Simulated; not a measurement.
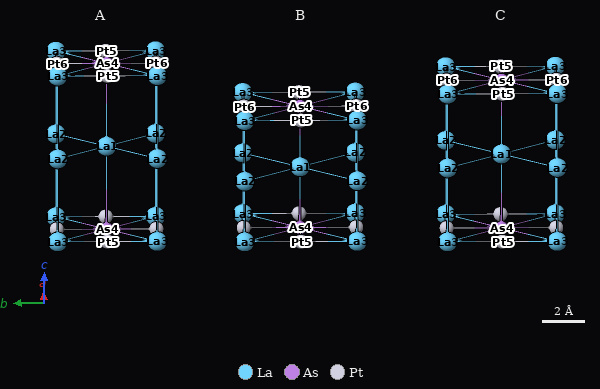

3 geometries from one relaxation of solid La3AsPt2 (a generated structure, set up in P4/mmm) (coarse preliminary run), in shuffled order. The picture is a ball-and-stick view of the cell of the calculation, seen from a free direction.

Method: DFT PBE, scalar-relativistic, plane waves, PAW. Set-up: plane-wave cutoff 420 eV; k-point mesh 4 × 4 × 2; occupations gaussian; smearing width 0.1 eV; no spin polarisation; cell and atoms relaxed; force threshold 0.04 eV/Å; at most 70 steps.

Put them in the order of the run, from the start to the converged end.

Answer. A, C, B. They are steps 0, 3, 9, at +5.987 eV per cell of the calculation, +1.605 eV per cell of the calculation relative to the last. The energy falls by 5.987 eV per cell of the calculation in 8 accepted moves (9 points after the start). All forces vanish by symmetry, so only the cell relaxes. Pressure: 19.55 GPa at the start and 0.25 GPa at the end. At 1 point the geometry stayed and the basis and grid were re-selected for the new cell (energy shift of 20.2 meV per cell of the calculation at most each time). No atom moves by more than 0.005 Å relative to the cell. Cell: a = b 4.753 → 5.371 Å (+13.0 %), c 8.165 → 5.973 Å (−26.8 %). Volume −6.6 %. Among the contacts that change: La1–As4 4.082 → 2.987 Å, La2–La3 4.082 → 2.987 Å, La3–As4 3.361 → 3.798 Å, La1–La2 3.361 → 3.798 Å. The space group stays P4/mmm (No. 123).

Limits of the set-up: the k-point mesh is coarse for a cell with partly filled bands.

Time and hardware: the PBE cell relaxation behind this (6 atoms in its input) took 3.5 min of wall time on one thread of Arm Neoverse N1, with a peak memory of 0.49 GiB. The command was `dft run input.yaml --threads 1 --pin off --max-ram 2560MiB --backend cpu --events-out ev --progress --plain --runs-dir out`. The host was shared, and the program was a development build.
